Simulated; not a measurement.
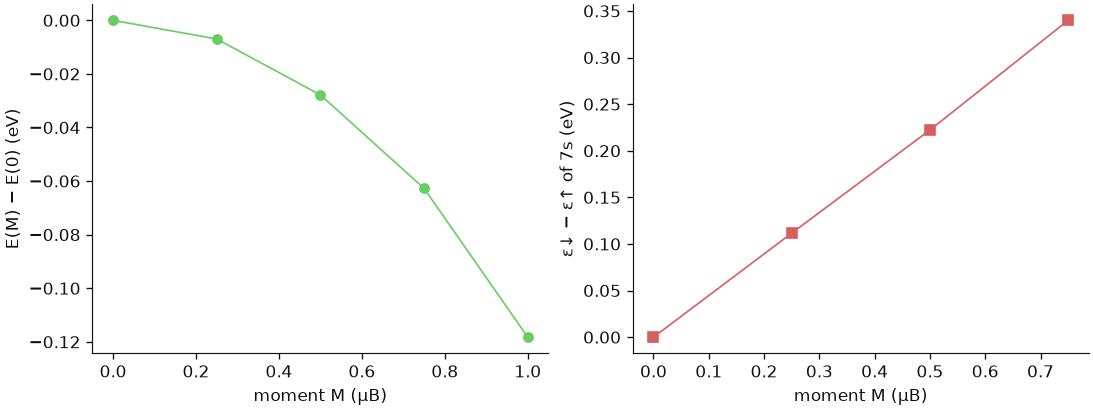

For Fr in [Rn] 7s1, the spin moment of the 7s shell is fixed at a series of values. Method: scalar-relativistic Kohn-Sham, PBE, spin-polarised, spherical densities, point nucleus; computed with the in-house radial solver. The plot shows the energy and the exchange splitting.

**Describe both curves.**

The energy falls with the moment, to −0.118 eV at M = 1 μB, the largest moment run; with one electron or hole in the shell the exact energy would hardly depend on M, so most of the fall is the functional's fractional-spin error. A fit E = −I M²/4 gives an exchange integral I of about 0.47 eV, and the exchange splitting grows nearly in proportion to M, to 0.340 eV (0.45 eV per μB).

Run times: 5 timed runs behind this took 0.29 to 0.3 s of wall time each (median 0.3 s), on one thread (processor not recorded).
